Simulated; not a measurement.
# What a change does: single-point calculation on SiHClO

System: SiHClO, SMILES O[Si]Cl.
Method of run 1: RKS SPW92/def2-TZVPP.

The geometry comes from this level: PBE0-D4/def2-TZVP. Text and figures count atoms from 1; the logs count them from 0 in places.

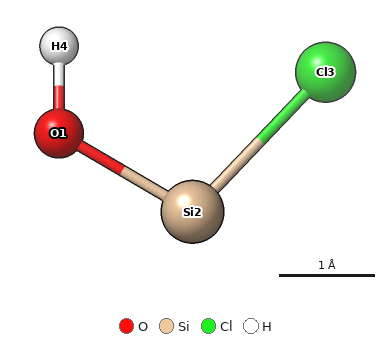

Figure 1. The structure (ball-and-stick view, seen at a tilt; atoms are numbered from 1 in the order of the input). Bond lengths as drawn: Cl–Si 2.11 Å, H–O 0.96 Å and O–Si 1.64 Å.

### Input file, run 1
```yaml
crystal:
  periodic: [false, false, false]
  atoms:
    - {symbol: O, position_ang: [-0.911755, 0.450160, -0.308684]}
    - {symbol: Si, position_ang: [-0.434209, -0.789716, 0.647025]}
    - {symbol: Cl, position_ang: [1.662272, -0.701008, 0.421355]}
    - {symbol: H, position_ang: [-0.260807, 0.980362, -0.779997]}
basis:
  gaussian: {orbitals: def2-TZVPP}
hamiltonian: {xc: lda}
output: {orbitals: {seedname: orbitals}}
```

Hardware: 2 CPU threads, shared host.

### Output (run 1)
```
Functional definition: SPW92
  exchange = slater_x
  correlation = pw_c
792 factors; their error is unknown
mean field evaluation 1: about -22374.0545 eV, gradient 6.4e1 eV
mean field evaluation 2: about -22311.1478 eV, gradient 1.7e2 eV
mean field evaluation 4: about -22380.1646 eV, gradient 1.4e1 eV
mean field evaluation 8: about -22380.5875 eV, gradient 6.9e-2 eV
mean field evaluation 16: about -22380.5645 eV, gradient 2.9e-5 eV
mean field -22380.56449126 eV, -822.4705749623 hartree, gradient 2.9e-5 eV, S^2 0.000000; 0 other end points of the search recorded, 0 dependent functions left out
reference -22380.56451906 eV, -822.4705759839 hartree; 20, 20 occupied and 109, 109 virtual orbitals, 792 factors
Total energy: -22380.56451906 eV, -822.4705759839 hartree
```

For run 2 the input was changed thus:
```diff
-hamiltonian: {xc: lda}
+correlation: {method: ccsd_t}
```

How does run 2 compare with run 1?

The total energies belong to different methods, so their difference says nothing on which is more stable or more accurate. The HOMO goes from −6.63 to −10.11 eV. The LUMO goes from −2.99 to 1.12 eV.

### Output (run 2)
```
Functional definition: HF
  exchange = exact_x
  correlation = 0
783 factors; integrals over basis functions are off by at most 7.7e-4 eV
mean field evaluation 1: about -22419.6727 eV, gradient 3.7e1 eV
mean field evaluation 2: about -22419.8261 eV, gradient 3.7e1 eV
mean field evaluation 4: about -22422.3614 eV, gradient 2.5e0 eV
mean field evaluation 8: about -22422.4061 eV, gradient 2.6e-1 eV
mean field evaluation 16: about -22419.6735 eV, gradient 3.7e1 eV
mean field -22422.40666941 eV, -824.0082466478 hartree, gradient 5.8e-6 eV, S^2 0.000000; 0 other end points of the search recorded, 0 dependent functions left out
11 core orbitals not correlated: weight in the atoms' cores, before any rotation towards them, 1.000 or more for the frozen orbitals, at most 0.000 for the correlated occupied ones
reference -22422.40666941 eV, -824.0082466478 hartree; 9, 9 occupied and 109, 109 virtual orbitals, 783 factors
second order -14.35936764 eV of doubles, -0.00000000 eV of singles
cycle   1  -14.64719559 eV  change   -2.9e-1 eV  update   9.0e-2
cycle   2  -15.00321039 eV  change   -3.6e-1 eV  update   2.9e-2
cycle   3  -15.09580879 eV  change   -9.3e-2 eV  update   1.6e-2
cycle   4  -15.08218947 eV  change    1.4e-2 eV  update   3.8e-3
cycle   5  -15.08029826 eV  change    1.9e-3 eV  update   1.6e-3
cycle   6  -15.08088452 eV  change   -5.9e-4 eV  update   5.0e-4
cycle   7  -15.08061108 eV  change    2.7e-4 eV  update   2.0e-4
cycle   8  -15.08060440 eV  change    6.7e-6 eV  update   5.8e-5
cycle   9  -15.08062424 eV  change   -2.0e-5 eV  update   2.1e-5
perturbative correction -0.62618340 eV, -0.0230118156 hartree
Total energy: -22438.11347706 eV, -824.5854611824 hartree
```

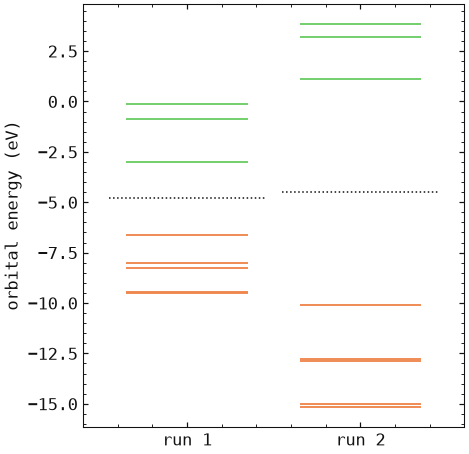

Figure 2. The five highest filled and three lowest empty orbital energies of the two runs; the dotted lines part filled from empty levels. The HOMO–LUMO gap is 3.63 eV in run 1 and 11.23 eV in run 2.

### The two runs side by side

| quantity | run 1 | run 2 |
| --- | --- | --- |
| outcome | converged | converged |
| total energy (hartree) | −822.470576 | −824.585461 |
| HOMO (eV) | −6.63 | −10.11 |
| LUMO (eV) | −2.99 | 1.12 |
| basis functions | 129 | 129 |
| wall time (shared host) | 0.55 s | 4.7 s |
